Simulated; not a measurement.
# CH3S− (SMILES C[S-]) at 4 levels

Aim: a comparison of 4 runs (B2PLYP/STO-3G, PBE/STO-3G, SVWN5/STO-3G, CCSD/STO-3G) of CH3S−. 

Program for the calculation: unnamed code.

4 further runs of the same task are left out: 4 that didn't finish.

### 1 The system as given

CH3S− has 5 atoms, charge -1, and is taken as a singlet. As SMILES, `C[S-]`. The S2–C1 distance was set to 4.513 Å, away from the relaxed value. At this shape a bond of the SMILES string is far longer than usual.

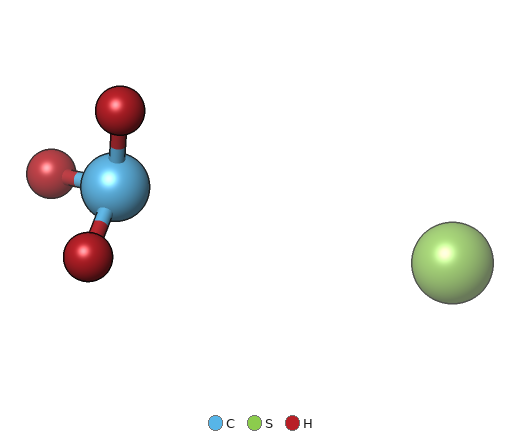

Viewed from a chosen angle; carbon blue, sulfur green, hydrogen red.

### 2 A single-point energy at B2PLYP/STO-3G (run 1)

Input file molecule.yaml:

```yaml
crystal:
  periodic: [false, false, false]
  atoms:
    - {symbol: C, position_ang: [-2.445415, 0.562927, 1.326606]}
    - {symbol: S, position_ang: [1.442490, -0.332230, -0.782910]}
    - {symbol: H, position_ang: [-2.596945, -0.130103, 2.162906]}
    - {symbol: H, position_ang: [-3.289745, 0.461627, 0.634766]}
    - {symbol: H, position_ang: [-2.441395, 1.586177, 1.721486]}
basis:
  gaussian:
    orbitals: STO-3G
total_charge: -1
hamiltonian:
  xc: {name: B2PLYP}
correlation:
  frozen_orbitals: {C: 1, H: 0, S: 5}
accuracy: high
```

Launch:

```bash
dft run molecule.yaml --threads 1 --pin off --max-ram 2610MiB --events-out events.jsonl --progress --plain --runs-dir runs
```

The log of the run:

```text
Warning: RAYON_NUM_THREADS=1 ignored (pool sized by the plan → 1); use --threads N
Functional definition: B2PLYP
  name "B2PLYP"
  parameter a = 0.53
  parameter c = 0.27
  exchange = (1 - a)*b88_x + a*exact_x
  correlation = (1 - c)*lyp_c + c*(mp2_os + mp2_ss)
246 factors; integrals over basis functions are off by at most 1.1e-8 eV
mean field evaluation 1: about -11745.2927 eV, gradient 2.8e1 eV
mean field evaluation 2: about -11745.2826 eV, gradient 2.7e1 eV
mean field evaluation 4: about -11746.5547 eV, gradient 2.1e1 eV
mean field evaluation 8: about -11767.2199 eV, gradient 1.8e1 eV
mean field evaluation 16: about -11769.3854 eV, gradient 2.0e-1 eV
mean field evaluation 32: about -11769.4197 eV, gradient 1.4e-1 eV
mean field evaluation 64: about -11655.6324 eV, gradient 3.3e1 eV
mean field -11769.42024891 eV, -432.5182165478 hartree, gradient 8.1e-9 eV, S^2 0.000000; 6 other end points of the search recorded, 0 dependent functions left out; unrestricted orbitals would lower it
6 core orbitals not correlated: weight in the atoms' cores, before any rotation towards them, 1.000 or more for the frozen orbitals, at most 0.000 for the correlated occupied ones
reference -11769.42026907 eV, -432.5182172886 hartree; 7, 7 occupied and 4, 4 virtual orbitals, 246 factors
second order -6.05573155 eV of doubles, -0.00000000 eV of singles
Total energy: -11771.05531658 eV, -432.5783041766 hartree
```

It took 2.9 s on 1 thread of Arm Neoverse V1, shared host; peak memory 0.094 GiB.

### 3 The energy at PBE/STO-3G (run 2)

Input file job.yaml:

```yaml
crystal:
  periodic: [false, false, false]
  atoms:
    - symbol: C
      position_ang: [-2.445415, 0.562927, 1.326606]
    - symbol: S
      position_ang: [1.442490, -0.332230, -0.782910]
    - symbol: H
      position_ang: [-2.596945, -0.130103, 2.162906]
    - symbol: H
      position_ang: [-3.289745, 0.461627, 0.634766]
    - symbol: H
      position_ang: [-2.441395, 1.586177, 1.721486]
basis:
  gaussian:
    orbitals: STO-3G
total_charge: -1
hamiltonian:
  xc: {name: PBE}
accuracy: high
```

Launch:

```bash
dft run job.yaml --threads 1 --pin off --max-ram 2610MiB --events-out events.jsonl --progress --plain --runs-dir runs
```

The log of the run:

```text
Warning: RAYON_NUM_THREADS=1 ignored (pool sized by the plan → 1); use --threads N
Functional definition: PBE
  name "PBE"
  parameter kappa = 0.804
  parameter beta = 0.06672455060314922
  exchange = pbe_x(kappa = kappa, mu = beta*pi^2/3)
  correlation = pbe_c(beta = beta)
246 factors; integrals over basis functions are off by at most 1.1e-8 eV
mean field evaluation 1: about -11770.7903 eV, gradient 5.1e0 eV
mean field evaluation 2: about -11744.0908 eV, gradient 3.3e1 eV
mean field evaluation 4: about -11767.5586 eV, gradient 9.4e0 eV
mean field evaluation 8: about -11770.9513 eV, gradient 2.2e-2 eV
mean field evaluation 16: about -11767.4471 eV, gradient 1.1e1 eV
mean field evaluation 32: about -11770.8934 eV, gradient 2.2e-1 eV
mean field -11770.95126302 eV, -432.5744802786 hartree, gradient 6.8e-9 eV, S^2 0.000000; 2 other end points of the search recorded, 0 dependent functions left out
reference -11770.95126513 eV, -432.5744803561 hartree; 13, 13 occupied and 4, 4 virtual orbitals, 246 factors
Total energy: -11770.95126513 eV, -432.5744803561 hartree
```

Run time: 1.4 s. Hardware: 1 thread of Arm Neoverse V1, shared host; peak memory 0.089 GiB.

### 4 The energy at SVWN5/STO-3G (run 3)

Input file input.yaml:

```yaml
crystal:
  periodic: [false, false, false]
  atoms:
    - {symbol: C, position_ang: [-2.445415, 0.562927, 1.326606]}
    - {symbol: S, position_ang: [1.442490, -0.332230, -0.782910]}
    - {symbol: H, position_ang: [-2.596945, -0.130103, 2.162906]}
    - {symbol: H, position_ang: [-3.289745, 0.461627, 0.634766]}
    - {symbol: H, position_ang: [-2.441395, 1.586177, 1.721486]}
basis:
  gaussian:
    orbitals: STO-3G
total_charge: -1
hamiltonian:
  xc: {name: SVWN5}
accuracy: high
```

Launch:

```bash
dft run input.yaml --threads 1 --pin off --max-ram 2610MiB --events-out events.jsonl --progress --plain --runs-dir runs
```

The log of the run:

```text
Warning: RAYON_NUM_THREADS=1 ignored (pool sized by the plan → 1); use --threads N
Functional definition: SVWN5
  name "SVWN5"
  exchange = slater_x
  correlation = vwn5_c
246 factors; integrals over basis functions are off by at most 1.1e-8 eV
mean field evaluation 1: about -11727.1461 eV, gradient 1.0e1 eV
mean field evaluation 2: about -11699.7486 eV, gradient 4.0e1 eV
mean field evaluation 4: about -11701.7560 eV, gradient 3.3e1 eV
mean field evaluation 8: about -11728.0704 eV, gradient 1.2e-1 eV
mean field evaluation 16: about -11724.3575 eV, gradient 1.1e1 eV
mean field evaluation 32: about -11728.0469 eV, gradient 1.3e-1 eV
mean field -11728.07055098 eV, -430.9986431769 hartree, gradient 2.0e-8 eV, S^2 0.000000; 2 other end points of the search recorded, 0 dependent functions left out
reference -11728.07055303 eV, -430.9986432522 hartree; 13, 13 occupied and 4, 4 virtual orbitals, 246 factors
Total energy: -11728.07055303 eV, -430.9986432522 hartree
```

It took 0.89 s on 1 thread of Arm Neoverse V1, shared host.

### 5 A single-point energy at CCSD/STO-3G (run 4)

Input file run.yaml:

```yaml
crystal:
  periodic: [false, false, false]
  atoms:
    - symbol: C
      position_ang: [-2.445415, 0.562927, 1.326606]
    - symbol: S
      position_ang: [1.442490, -0.332230, -0.782910]
    - symbol: H
      position_ang: [-2.596945, -0.130103, 2.162906]
    - symbol: H
      position_ang: [-3.289745, 0.461627, 0.634766]
    - symbol: H
      position_ang: [-2.441395, 1.586177, 1.721486]
basis:
  gaussian: {orbitals: STO-3G}
total_charge: -1
correlation: {method: ccsd, frozen_orbitals: {C: 1, H: 0, S: 5}}
accuracy: high
scf: {omitted_lower_state_checks: [cluster_reference, increment]}
```

Launch:

```bash
dft run run.yaml --threads 1 --pin off --max-ram 2610MiB --events-out events.jsonl --progress --plain --runs-dir runs
```

The log of the run:

```text
Warning: RAYON_NUM_THREADS=1 ignored (pool sized by the plan → 1); use --threads N
[... 15 lines left out ...]
6 core orbitals not correlated: weight in the atoms' cores, before any rotation towards them, 1.000 or more for the frozen orbitals, at most 0.000 for the correlated occupied ones
[... 63 lines left out ...]
Total energy: -11754.00714565 eV, -431.9517954503 hartree
Checks for a lower state left out: cluster_reference, increment
```

Wall time 0.24 s (1 thread of Arm Neoverse V1, shared host).

### 6 The series

```csv
run,level,frozen core orbitals,energy (Eh),wall time
1,B2PLYP/STO-3G,6,-432.578304,2.9 s
2,PBE/STO-3G,–,-432.574480,1.4 s
3,SVWN5/STO-3G,–,-430.998643,0.89 s
4,CCSD/STO-3G,6,-431.951795,0.24 s
```

### 7 What came out

| quantity | value |
| --- | --- |
| run 4: total energy | -431.95180 Eh |
| run 4: correlation energy (6 core orbitals frozen) | -84.4 mEh |
| run 4: T1 diagnostic | 0.063 |

What this shows: Totals of different functionals can't be ranked against each other. In run 4 the T1 diagnostic is large, so a single reference may not serve. In runs 1, 4 the log says that unrestricted orbitals would lower the reference, so the values rest on an unstable closed-shell determinant (other closed-shell runs at this shape may share the fault). In runs 1, 2, 3, 4 the basis is minimal, so the values are rough. All runs together took 5.5 s, the longest 2.9 s.
